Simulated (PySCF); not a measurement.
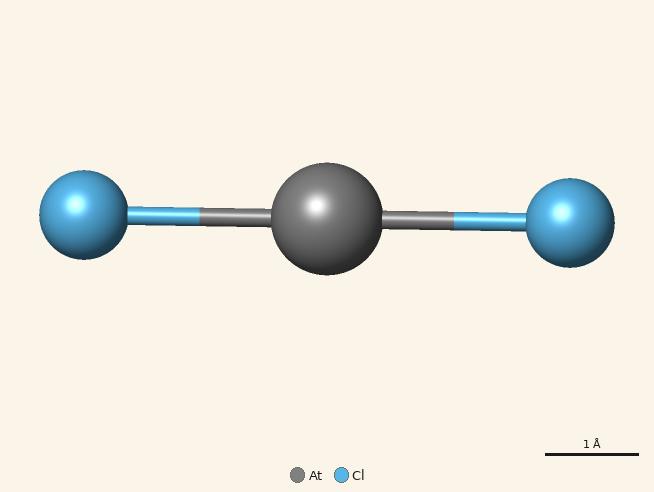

The picture shows a molecular structure as a ball-and-stick model.

Charge −1, singlet.

**Count the atoms of each element.**

AtCl₂⁻, 3 atoms: 1 astatine and 2 chlorine.

**Give the symmetry (Schoenflies symbol).**

D∞h.

**How many bonds of each kind are drawn?**

2 At–Cl. Sticks follow a distance rule.

The parts below concern this one geometry. Atoms keep their numbers from picture to picture. Computed geometry: PBE0/def2-TZVPD with core potentials optimisation.

### Shape

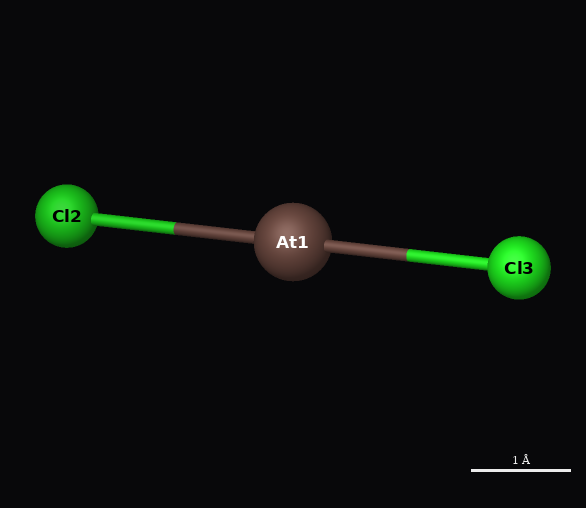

Give the bond lengths.

```tsv
bond	length (Å)
At1–Cl2	2.636
At1–Cl3	2.636
```

### Electronic properties

Method: RKS-based PBE0, At def2-TZVPD with ECP60, Cl def2-TZVPD; scalar-relativistic core potentials; density fitting (PySCF 2.14.0).

**What is the harmonic zero-point energy?**

4.0 kJ/mol.

**Estimate the mean static polarisability.**

100.2 bohr³.

**Estimate the HOMO energy (Kohn–Sham orbital).**

−2.60 eV.

**What is the ideal-gas entropy at 298 K (rigid rotor, harmonic)?**

299.4 J/(mol K).

### Vibrations

Harmonic vibrations computed with RKS-based PBE0, At def2-TZVPD with ECP60, Cl def2-TZVPD; scalar-relativistic core potentials; density fitting (PySCF 2.14.0) at a stationary point of the same level.

**List the wavenumbers.**

4 modes: 91, 91, 227, 258 cm⁻¹.

### Charges

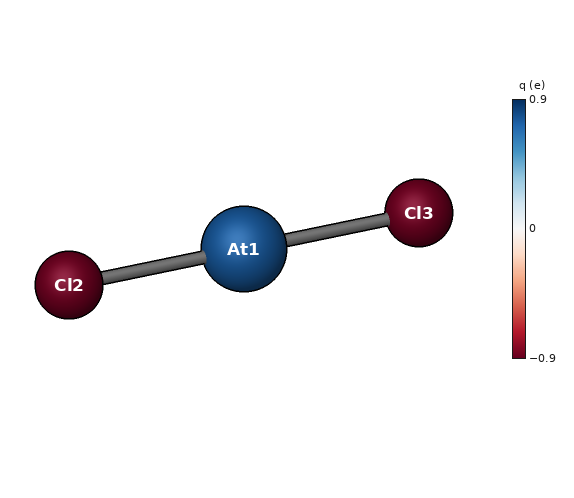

Atoms are coloured by their atomic polar tensor charges. Method: RKS-based PBE0, At def2-TZVPD with ECP60, Cl def2-TZVPD; scalar-relativistic core potentials; density fitting (PySCF 2.14.0).

Give the atomic polar tensor charges atom by atom.

| atom | value (e) |
| --- | --- |
| At1 | 0.77 |
| Cl2 | −0.88 |
| Cl3 | −0.88 |

The PySCF run behind this (3 atoms in its input) needed 16 s of wall time on 4 threads (processor not recorded).
